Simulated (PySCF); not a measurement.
**Excited-state calculation of C4H10GeSi**

The run: excited-state calculation of C4H10GeSi. Method and program: TDDFT PBE0/def2-SVPD, vertical, gas phase, core orbitals frozen in the response (PySCF 2.14.0).

The geometry comes from this level: GFN2-xTB.

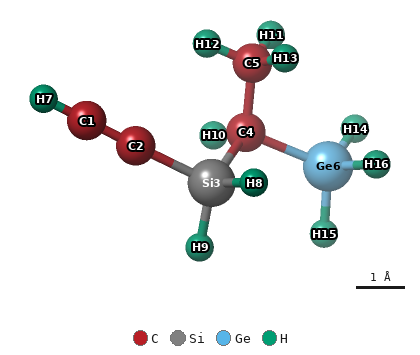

*The structure as given in the input (ball-and-stick view, seen at a tilt; atoms are numbered from 1 in the order of the input). Sticks mark near contacts.*

### Input file
```
{"job": {"kind": "uv", "xc": "PBE0", "basis": "def2-SVPD", "nstates": 6, "ntriplets": 2}, "charge": 0, "multiplicity": 1}
C      3.530157    -0.179815    -0.178673
C      2.471022     0.366804    -0.021096
Si     0.816511     1.164779     0.213046
C     -0.484524    -0.183622    -0.151300
C     -0.284206    -1.425614     0.712809
Ge    -2.312930     0.530411     0.079061
H      4.460774    -0.651708    -0.317579
H      0.706602     1.629104     1.602567
H      0.680056     2.274196    -0.739823
H     -0.381180    -0.471708    -1.202350
H     -1.020109    -2.193773     0.469541
H      0.710133    -1.846156     0.565798
H     -0.394394    -1.180551     1.768795
H     -3.354682    -0.500127    -0.248922
H     -2.582882     1.722060    -0.789020
H     -2.567947     0.954665     1.493219
```

The first line tells a small driver script what to run in PySCF; the rest is the geometry in Å.

Machine: 1 CPU thread, shared host.

Launch command:
```bash
OMP_NUM_THREADS=1 python <driver script> task.json out
```

### Log
```
coarse grid: 59272 points
cycle   1  E = -2523.7655153641  dE = -2.799e-01  |g| = 5.415e-01  |ddm| = 7.516e+00
cycle   2  E = -2523.7396728926  dE =  2.584e-02  |g| = 6.301e-01  |ddm| = 2.037e+00
cycle   3  E = -2523.8198566860  dE = -8.018e-02  |g| = 1.222e-01  |ddm| = 8.948e-01
cycle   4  E = -2523.8232652004  dE = -3.409e-03  |g| = 5.021e-02  |ddm| = 2.113e-01
cycle   5  E = -2523.8238536009  dE = -5.884e-04  |g| = 1.563e-02  |ddm| = 7.141e-02
cycle   6  E = -2523.8239183699  dE = -6.477e-05  |g| = 3.217e-03  |ddm| = 2.733e-02
cycle   7  E = -2523.8239211721  dE = -2.802e-06  |g| = 5.239e-04  |ddm| = 8.006e-03
final grid: 123520 points
cycle   8  E = -2523.8239205745  dE = -1.124e-07  |g| = 5.744e-04  |ddm| = 9.738e-03
cycle   9  E = -2523.8239205385  dE =  3.604e-08  |g| = 7.113e-04  |ddm| = 2.202e-03
cycle  10  E = -2523.8239206521  dE = -1.136e-07  |g| = 1.593e-04  |ddm| = 1.126e-03
cycle  11  E = -2523.8239206585  dE = -6.377e-09  |g| = 3.206e-05  |ddm| = 2.051e-04
cycle  12  E = -2523.8239206587  dE = -2.583e-10  |g| = 6.050e-06  |ddm| = 5.417e-05
```

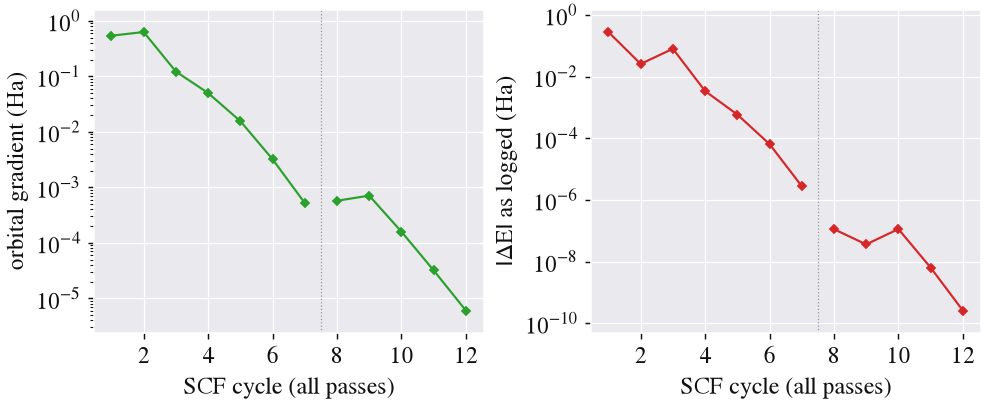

*Convergence of the self-consistent field: orbital gradient and size of the energy change against the SCF cycle. The dotted line marks the change from a coarse to the final integration grid.*

The first 7 cycles use a coarse grid, the final grid takes over at cycle 8, and the field converges after 12 cycles in all.

```
converged SCF energy = -2523.8239206587

Static polarisability (au): isotropic 104.013, principal 82.598 94.701 134.740

Singlet excitations
state   eV       nm        f      main configurations
  1   6.1577    201.3   0.00074   H-1->L 0.46, H->L+1 0.29, H-2->L+1 0.09
  2   6.3695    194.7   0.03669   H->L 0.48, H-1->L+1 0.37
  3   6.3922    194.0   0.00200   H->L+1 0.44, H-1->L 0.38, H-2->L+1 0.09
  4   7.0370    176.2   0.16044   H-2->L 0.41, H->L 0.35, H-1->L+1 0.11
  5   7.3694    168.2   0.01577   H-2->L+1 0.63, H->L+1 0.24
  6   7.4423    166.6   0.07389   H->L+3 0.48, H->L+2 0.41

Triplet excitations (Tamm-Dancoff, eV): 4.9974 5.4815
```

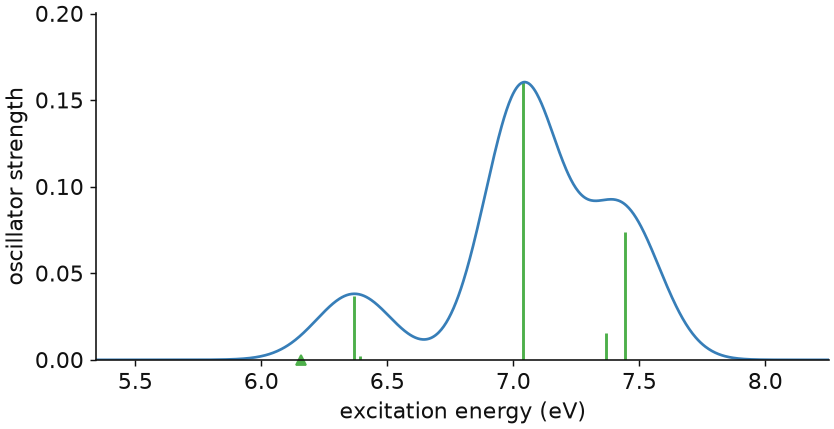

*Computed excitations as sticks (degenerate states added up, dark ones marked on the axis), with a Gaussian envelope of 0.35 eV full width at half maximum, scaled to the tallest.*

Of the 6 states the lowest lies at 6.16 eV (f = 0.001); the strongest line is at 7.04 eV, or 176 nm (f = 0.160).

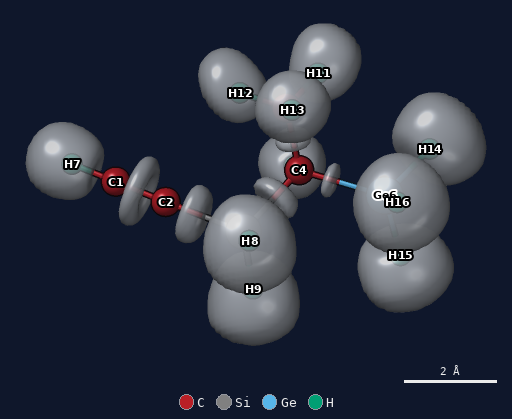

*Isosurface of the electron localisation function at 0.85 (grey), seen face on. Core shells and regions of very low density are left out.*

The ELF exceeds this value in two regions between bonded C–C atoms (shared pairs), two regions between bonded C–Si atoms (shared pairs), ten regions around hydrogen nuclei and one lobe of the valence shell of C pointing towards Ge. Values along the shortest contacts: C–C (1.20 Å): the ELF peaks at about 0.85 between the atoms; a multiple bond by its length, whose ELF region spreads away from the axis.

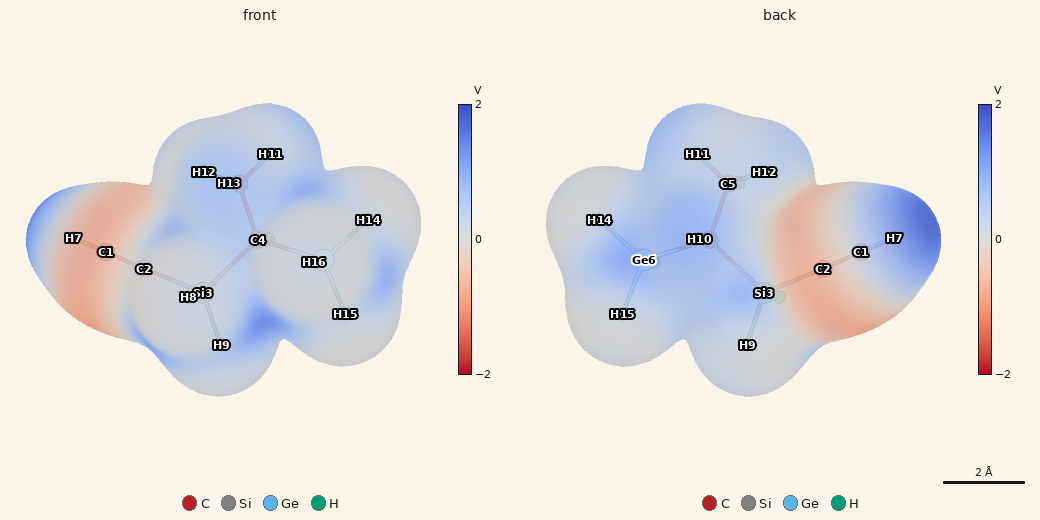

*The molecular electrostatic potential painted on the density surface at 0.002 e/bohr³, seen at a tilt and from behind; red is negative and blue positive.*

A positive charge is drawn to the negative regions and a negative charge to the positive ones. Its dipole moment is 0.95 D.

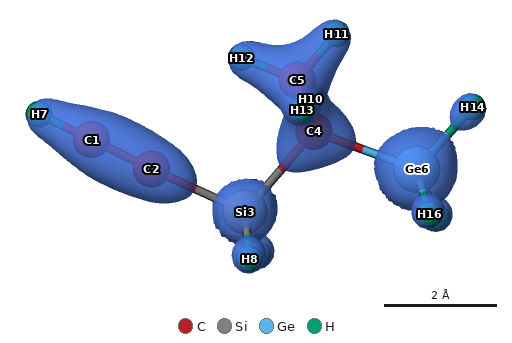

*Isosurface of the total electron density at 1 e/Å³ (blue), seen at a tilt.*

At this value the surface falls into nine separate pieces. It is pinched off along the C–Si (1.85 Å) and C–Ge (1.98 Å) contacts. On the grid the lowest density along these lines, outside the cores, is 2.7 e/Å³ (C–C, 1.20 Å), 0.75 e/Å³ (C–Si, 1.85 Å), 0.83 e/Å³ (C–Ge, 1.98 Å) and 2 e/Å³ (C–H, 1.05 Å).

### Key numbers

| quantity | value |
| --- | --- |
| outcome | converged |
| total energy | −2523.823921 hartree |
| HOMO | −7.93 eV |
| LUMO | −0.17 eV |
| dipole moment | 0.95 D |
| mean polarisability | 104.01 a.u. |
| lowest singlet excitation | 6.16 eV |
| wall time | 41 s |
| peak memory | 0.85 GiB |

### Notes

Spin–orbit coupling is left out, which matters for the heavy atoms.

Hardware used: one thread of Arm Neoverse V2. The machine was shared with other jobs.
